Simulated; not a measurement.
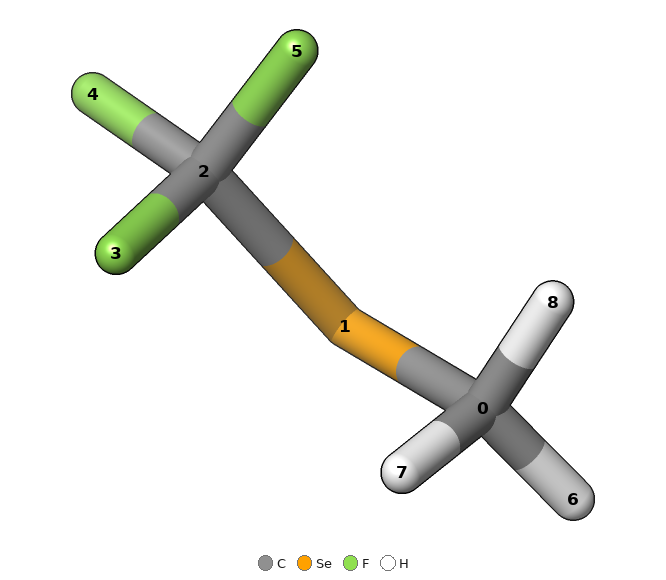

The picture shows the input geometry. Atoms are numbered from 0, in the order of the input.

Input file:

```yaml
crystal:
  periodic: [false, false, false]
  atoms:
    - {symbol: C, position_ang: [-0.293678, -1.171249, 0.841627]}
    - {symbol: Se, position_ang: [1.297726, -0.376832, 0.063964]}
    - {symbol: C, position_ang: [0.360620, 1.096955, -0.808731]}
    - {symbol: F, position_ang: [-0.543893, 0.675747, -1.696691]}
    - {symbol: F, position_ang: [1.251959, 1.847901, -1.452382]}
    - {symbol: F, position_ang: [-0.288624, 1.877651, 0.059084]}
    - {symbol: H, position_ang: [0.050953, -2.043638, 1.395240]}
    - {symbol: H, position_ang: [-0.978960, -1.483432, 0.056887]}
    - {symbol: H, position_ang: [-0.767704, -0.469404, 1.524002]}
basis:
  gaussian: {orbitals: "6-31G*"}
hamiltonian: {xc: {name: PBE}, dispersion: d4}
md: {timestep: 0.5 fs, n_steps: 50, ensemble: nvt_nose_hoover, temperature: 1000, initial_velocities: maxwell_boltzmann, seed: 147}
```

It was started with:

```sh
dft run in.yaml --threads 4 --pin off --events-out ev --progress --plain --max-ram 10444MiB
```

What the program printed (its end):

```
mean field -75594.35146165 eV, -2778.0411765239 hartree, gradient 2.3e-5 eV, S^2 0.000000; 1 other end points of the search recorded, 0 dependent functions left out
the calculation of the forces begins
reference -75594.35148383 eV, -2778.0411773389 hartree; 38, 38 occupied and 78, 78 virtual orbitals, 1214 factors
md step    50: t =    25.00 fs  T =   493.2 K  F+E_penalty+E_count = -75594.54869127 eV  E_kin = 0.446278 eV  conserved = -75594.11531437 eV  (50 SCF iters, 3 dispersion substeps)
Total energy: -75594.54871345 eV, -2778.0484253938 hartree
Atom 0 at    -0.428471    -1.046317     0.792099 Å, force     1.988306    -0.824237     1.327825 eV/Å
Atom 1 at     1.320765    -0.395392     0.045681 Å, force    -0.219782     0.150449     0.431112 eV/Å
Atom 2 at     0.334097     1.150772    -0.828627 Å, force     2.407578    -0.773701     2.271659 eV/Å
Atom 3 at    -0.486524     0.481901    -1.614654 Å, force    -1.391510     1.209193    -1.385208 eV/Å
Atom 4 at     1.239156     1.948030    -1.458180 Å, force    -0.982423    -0.326435    -0.311317 eV/Å
Atom 5 at    -0.301548     1.911422     0.117622 Å, force    -0.251353    -0.331767    -1.062918 eV/Å
Atom 6 at    -0.308030    -2.100941     1.172099 Å, force     0.227493     1.047937     0.322213 eV/Å
Atom 7 at    -1.112540    -1.157005     0.024728 Å, force    -1.630005     0.082651    -2.102131 eV/Å
Atom 8 at    -0.754327    -0.284541     1.498655 Å, force    -0.148303    -0.234090     0.508765 eV/Å
Dipole moment:    -0.290929    -0.140160     0.058229 e Å
```

The calculation finished and met its thresholds.

Time and hardware: the calculation behind this (9 atoms in its input) took 50 s (wall time) on 4 threads of Arm Neoverse V2. The host was shared, so the time is rough. The program was a development build.
